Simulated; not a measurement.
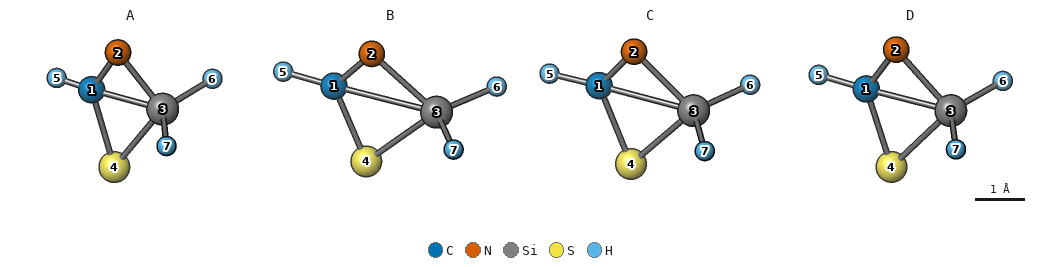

4 geometries from one relaxation of CH3NSSi, in shuffled order. The picture is a ball-and-stick view, seen at a tilt.

It is one of the separated reactants of a reaction.

The calculation used RKS PBE-D4/def2-SVP. Set-up: force threshold 0.03 eV/Å; at most 250 steps.

**Put them in the order of the run, from the start to the converged end.**

A, D, C, B. They are steps 0, 2, 3, 8, at +219.4 kcal/mol, +33.3 kcal/mol, +7.26 kcal/mol relative to the last. Over 7 accepted moves (8 points after the start) the energy falls by 219.4 kcal/mol. Largest force component: 31 eV/Å at the start, 0.017 eV/Å at the end. The line search rejected the trial step at point 5 of the run. H5 moves most after the best rigid fit: 0.73 Å. Largest moves by element: H 0.73 Å, C 0.39 Å, Si 0.30 Å, S 0.20 Å, N 0.15 Å. Among the contacts that change: C1–Si3 1.558 → 2.246 Å, C1–H5 0.772 → 1.113 Å, N2–Si3 1.517 → 1.790 Å, Si3–S4 1.984 → 2.204 Å. Bond angles that change, for instance: N2–Si3–S4 107.7° → 83.5°, C1–N2–Si3 68.8° → 92.1°, H6–Si3–H7 131.8° → 111.2°.

The run behind this (7 atoms in its input) needed 15 s on 2 threads of Arm Neoverse V2. The command was `dft run in.yaml --threads 2 --pin off --events-out ev --progress --plain --max-ram 4352MiB`. The host was shared with other jobs. The program was a development build.
